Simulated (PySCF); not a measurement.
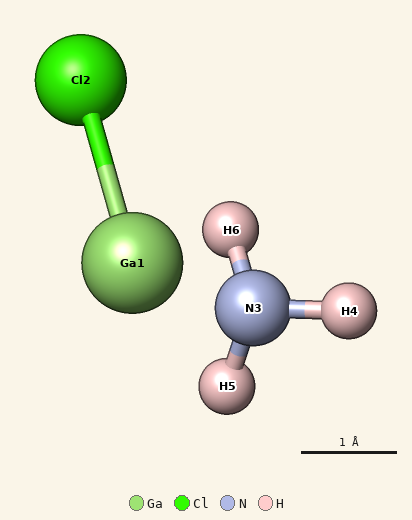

**Figure 1.** The input geometry (ball-and-stick view, seen at a tilt; atoms are numbered from 1 in the order of the input). Sticks mark near contacts.

## Excited-state calculation, with input and output: GaNH3Cl

System: GaNH3Cl, SMILES [Cl][Ga].N.
Method: TDDFT CAM-B3LYP/def2-TZVPD, vertical, gas phase, core orbitals frozen in the response (PySCF 2.14.0).

The geometry comes from this level: PBE0-D3(BJ)/def2-TZVPD.

### The input
```
{"job": {"kind": "uv", "xc": "CAM-B3LYP", "basis": "def2-TZVPD", "nstates": 6, "ntriplets": 2}, "charge": 0, "multiplicity": 1, "parts": [{"atoms": "0-1", "charge": 0, "multiplicity": 1}, {"atoms": "2-5", "charge": 0, "multiplicity": 1}]}
Ga    -0.849034    -0.484453     0.762959
Cl     1.078566    -0.102131    -0.420876
N      0.629816    -1.744113     2.209185
H      0.747453    -1.370435     3.144366
H      0.437191    -2.735953     2.293001
H      1.500177    -1.622078     1.699879
```

The first line tells a small driver script what to run in PySCF; the rest is the geometry in Å.

Command:
```bash
OMP_NUM_THREADS=1 python <driver script> task.json out
```

### What the program printed
```
coarse grid: 26272 points
cycle   1  E = -2441.7594295511  dE = -5.948e-01  |g| = 7.426e-01  |ddm| = 1.570e+00
cycle   2  E = -2441.7460573140  dE =  1.337e-02  |g| = 9.030e-01  |ddm| = 1.050e+00
cycle   3  E = -2441.8388675937  dE = -9.281e-02  |g| = 3.321e-02  |ddm| = 5.197e-01
cycle   4  E = -2441.8390764827  dE = -2.089e-04  |g| = 1.877e-02  |ddm| = 4.656e-02
cycle   5  E = -2441.8391394232  dE = -6.294e-05  |g| = 4.458e-03  |ddm| = 1.873e-02
cycle   6  E = -2441.8391443268  dE = -4.904e-06  |g| = 1.044e-03  |ddm| = 7.772e-03
final grid: 52144 points
cycle   7  E = -2441.8390353778  dE = -2.251e-07  |g| = 1.052e-03  |ddm| = 2.661e-03
cycle   8  E = -2441.8390353234  dE =  5.438e-08  |g| = 1.226e-03  |ddm| = 1.285e-03
cycle   9  E = -2441.8390356157  dE = -2.923e-07  |g| = 5.945e-05  |ddm| = 5.931e-04
cycle  10  E = -2441.8390356174  dE = -1.683e-09  |g| = 2.205e-05  |ddm| = 1.237e-04
cycle  11  E = -2441.8390356178  dE = -4.152e-10  |g| = 5.127e-06  |ddm| = 9.883e-05
converged SCF energy = -2441.8390356178

Static polarisability (au): isotropic 66.345, principal 54.080 69.202 75.753

Singlet excitations
state   eV       nm        f      main configurations
  1   4.3977    281.9   0.10160   H->L 0.98
  2   5.2884    234.4   0.20186   H->L+1 0.94
  3   5.7956    213.9   0.00106   H-1->L 0.97
  4   6.0300    205.6   0.04204   H->L+2 0.42, H-2->L 0.41, H->L+3 0.10
  5   6.0774    204.0   0.14086   H->L+3 0.40, H->L+2 0.40, H-2->L 0.14
  6   6.3515    195.2   0.40035   H->L+3 0.43, H-2->L 0.35, H-1->L+1 0.09

Triplet excitations (Tamm-Dancoff, eV): 3.0234 4.2765

== part 1 alone, relaxed ==
coarse grid: 13736 points
cycle   1  E = -2385.1980543235  dE = -5.237e-01  |g| = 7.115e-01  |ddm| = 9.894e-01
cycle   2  E = -2385.1711074069  dE =  2.695e-02  |g| = 9.148e-01  |ddm| = 9.810e-01
cycle   3  E = -2385.2672695468  dE = -9.616e-02  |g| = 1.915e-02  |ddm| = 5.009e-01
cycle   4  E = -2385.2673568004  dE = -8.725e-05  |g| = 4.961e-03  |ddm| = 2.795e-02
cycle   5  E = -2385.2673659485  dE = -9.148e-06  |g| = 3.531e-03  |ddm| = 1.262e-02
cycle   6  E = -2385.2673685660  dE = -2.617e-06  |g| = 4.883e-04  |ddm| = 3.718e-03
final grid: 25040 points
cycle   7  E = -2385.2673412838  dE = -1.263e-07  |g| = 3.409e-04  |ddm| = 1.375e-03
cycle   8  E = -2385.2673412978  dE = -1.407e-08  |g| = 3.353e-04  |ddm| = 5.836e-04
cycle   9  E = -2385.2673413214  dE = -2.353e-08  |g| = 3.530e-05  |ddm| = 2.728e-04
cycle  10  E = -2385.2673413221  dE = -6.876e-10  |g| = 2.958e-05  |ddm| = 7.056e-05
converged SCF energy = -2385.2673413221

Static polarisability (au): isotropic 48.558, principal 41.593 41.593 62.487

Singlet excitations
state   eV       nm        f      main configurations
  1   4.8895    253.6   0.10810   H->L 0.98
  2   4.8896    253.6   0.10810   H->L+1 0.98
  3   5.9375    208.8   0.00000   H-1->L 0.49, H-2->L+1 0.49
  4   6.0068    206.4   0.00000   H-2->L+1 0.48, H-1->L 0.48
  5   6.0068    206.4   0.00000   H-1->L+1 0.48, H-2->L 0.48
  6   6.5186    190.2   0.01252   H-2->L 0.34, H-1->L+1 0.34, H->L+3 0.27

Triplet excitations (Tamm-Dancoff, eV): 3.5407 3.5407

== part 2 alone, relaxed ==
coarse grid: 2928 points
cycle   1  E = -56.5323640507  dE = -1.090e-01  |g| = 3.496e-01  |ddm| = 1.099e+00
cycle   2  E = -56.5291215631  dE =  3.242e-03  |g| = 3.956e-01  |ddm| = 3.651e-01
cycle   3  E = -56.5601103167  dE = -3.099e-02  |g| = 1.893e-02  |ddm| = 1.719e-01
cycle   4  E = -56.5601769355  dE = -6.662e-05  |g| = 3.791e-03  |ddm| = 1.416e-02
cycle   5  E = -56.5601808263  dE = -3.891e-06  |g| = 5.480e-04  |ddm| = 5.409e-03
final grid: 27112 points
cycle   6  E = -56.5566876077  dE = -8.141e-06  |g| = 3.130e-03  |ddm| = 1.149e-02
cycle   7  E = -56.5566871022  dE =  5.055e-07  |g| = 3.563e-03  |ddm| = 2.813e-03
cycle   8  E = -56.5566894898  dE = -2.388e-06  |g| = 7.516e-05  |ddm| = 1.511e-03
cycle   9  E = -56.5566894919  dE = -2.129e-09  |g| = 2.371e-05  |ddm| = 1.198e-04
cycle  10  E = -56.5566894921  dE = -2.124e-10  |g| = 4.274e-06  |ddm| = 2.855e-05
converged SCF energy = -56.5566894921

Static polarisability (au): isotropic 13.947, principal 13.549 13.549 14.741

Singlet excitations
state   eV       nm        f      main configurations
  1   6.4671    191.7   0.07895   H->L 0.98
  2   8.6398    143.5   0.01272   H->L+1 0.65, H->L+2 0.32
  3   8.6399    143.5   0.01272   H->L+2 0.65, H->L+1 0.32
  4  10.0721    123.1   0.00293   H->L+5 0.51, H->L+4 0.47
  5  10.0721    123.1   0.00293   H->L+4 0.51, H->L+5 0.47
  6  10.3678    119.6   0.00046   H->L+3 0.95

Triplet excitations (Tamm-Dancoff, eV): 6.1028 8.3142
```

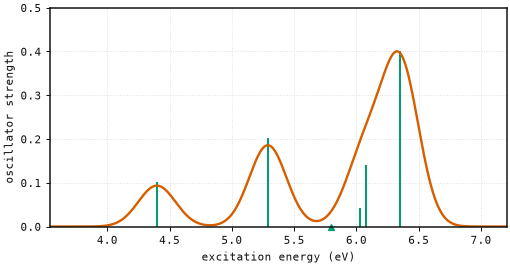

**Figure 2.** Computed excitations as sticks (degenerate states added up, dark ones marked on the axis), with a Gaussian envelope of 0.35 eV full width at half maximum, scaled to the tallest. Of the 6 states the lowest lies at 4.40 eV (f = 0.102); the strongest line is at 6.35 eV, or 195 nm (f = 0.400).

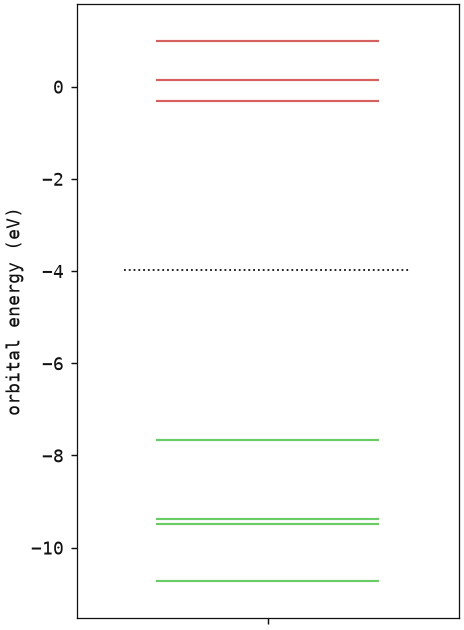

**Figure 3.** Orbital energies near the frontier; the dotted line parts filled from empty levels, and levels within 0.02 eV of each other stand side by side. Highest filled −7.67 eV, lowest empty −0.30 eV, 7.37 eV apart.

### Summary

```csv
quantity,value
outcome,converged
total energy,−2441.839036 hartree
HOMO,−7.67 eV
LUMO,−0.30 eV
dipole moment,4.88 D
mean polarisability,66.35 a.u.
lowest singlet excitation,4.40 eV
hardware,"1 CPU thread, shared host"
wall time,18 s
peak memory,0.94 GiB
```

### Notes

Spin–orbit coupling is left out, which matters for the heavy atoms.

Hardware used: one thread of Arm Neoverse V1. The machine was shared with other jobs.
